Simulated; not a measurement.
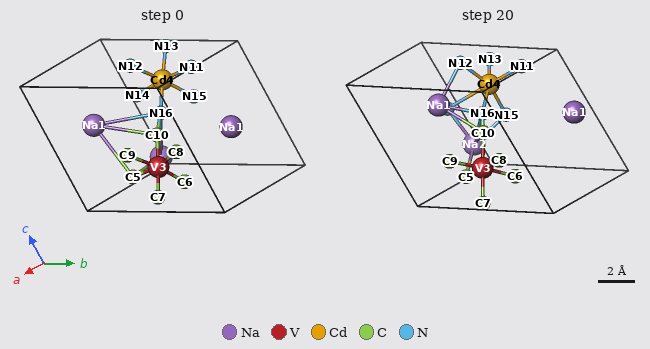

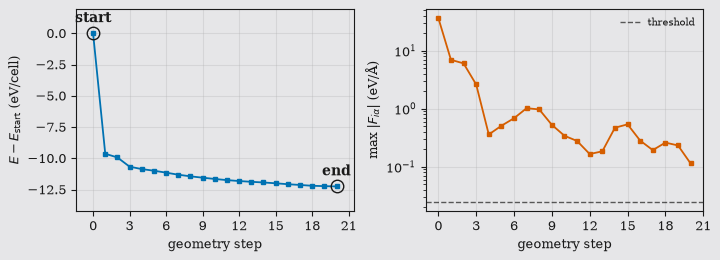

First and last geometry of a relaxation of a crystal of Na2VCdC6N6 (a generated structure, set up in P1) (coarse preliminary run), with the history of the run. The picture is a ball-and-stick view of the cell of the calculation, reduced to other axes (origin shifted), seen from a free direction. Lengths and directions refer to the drawn axes.

All numbers below come from an electronic-structure code, DFT PBE, scalar-relativistic, plane waves, PAW. Settings: plane-wave cutoff 420 eV; k-point mesh 2 × 2 × 2; occupations gaussian; smearing width 0.1 eV; collinear spin; cell and atoms relaxed; force threshold 0.025 eV/Å; at most 60 steps.

Question: Did the run converge, and what did it change?

Answer: The run was cut off at its time limit before the relaxation converged, so the last structure is only a point on the way. After 20 geometry steps the energy has fallen by 12.256 eV per cell of the calculation. Largest force component: 37 eV/Å at the start, 0.11 eV/Å at the end. The pressure goes from −1.88 to −0.03 GPa. The largest move relative to the cell is that of Na1, 1.66 Å roughly along [1 3 2]. By element the largest moves are Na 1.66 Å, N 1.05 Å, C 0.57 Å, Cd 0.26 Å, V 0.17 Å. The drawn cell changes as follows: a 7.807 → 7.264 Å (−7.0 %), b 7.831 → 7.768 Å (−0.8 %), c 7.982 → 7.948 Å (−0.4 %), α 118.8° → 123.3°, β 91.7° → 90.4°, γ 117.7° → 116.1°; the volume changes by −11.2 %. Some distances before and after: Na2–N15 3.932 → 2.445 Å, Na1–N13 4.038 → 2.554 Å, Na1–C7 4.153 → 2.702 Å, Na1–N14 3.746 → 2.405 Å. New near contacts form, among them: Na1–C6 (4.15 → 2.86 Å), Na1–C7 (4.15 → 2.70 Å), Na1–N12 (3.97 → 2.70 Å), Na1–N13 (4.04 → 2.55 Å). Bond angles that change, for instance: Cd4–N15–C9 170.1° → 136.4°, Cd4–N13–C7 172.0° → 144.1°, Cd4–N11–C5 160.3° → 141.5°. The space group stays P1 (No. 1). Cost: 9.6 min on 1 thread of Intel(R) Xeon(R) Platinum 8259CL CPU @ 2.50GHz (Skylake/Cascade Lake), on a shared host, peak memory 0.95 GiB.

| step | E − E(0), meV/atom | largest force component, eV/Å | pressure, GPa | volume, Å³/atom |
| --- | --- | --- | --- | --- |
| 0 | 0.00 | 36.5984 | -1.88 | 22.343 |
| 1 | -602.45 | 6.9577 | -3.62 | 21.893 |
| 2 | -620.96 | 6.0416 | -3.11 | 21.860 |
| 3 | -667.03 | 2.6164 | 0.66 | 21.689 |
| 4 | -679.11 | 0.3603 | -0.01 | 21.694 |
| 5 | -687.33 | 0.5092 | -0.05 | 21.709 |
| 6 | -696.95 | 0.6861 | -0.25 | 21.682 |
| 7 | -707.27 | 1.0225 | -0.43 | 21.603 |
| 8 | -715.34 | 0.9726 | -0.35 | 21.511 |
| 9 | -722.13 | 0.5279 | -0.10 | 21.445 |
| 10 | -728.52 | 0.3425 | 0.03 | 21.399 |
| 11 | -734.30 | 0.2784 | 0.00 | 21.353 |
| 12 | -738.87 | 0.1659 | 0.03 | 21.309 |
| 13 | -742.72 | 0.1849 | -0.07 | 21.197 |
| 14 | -746.07 | 0.4710 | -0.30 | 21.060 |
| 15 | -750.15 | 0.5387 | -0.54 | 20.830 |
| 16 | -754.76 | 0.2827 | -0.19 | 20.399 |
| 17 | -758.50 | 0.1939 | 0.07 | 20.061 |
| 18 | -762.59 | 0.2613 | -0.11 | 19.758 |
| 19 | -764.36 | 0.2332 | 0.21 | 19.533 |
| 20 | -766.01 | 0.1141 | -0.03 | 19.849 |
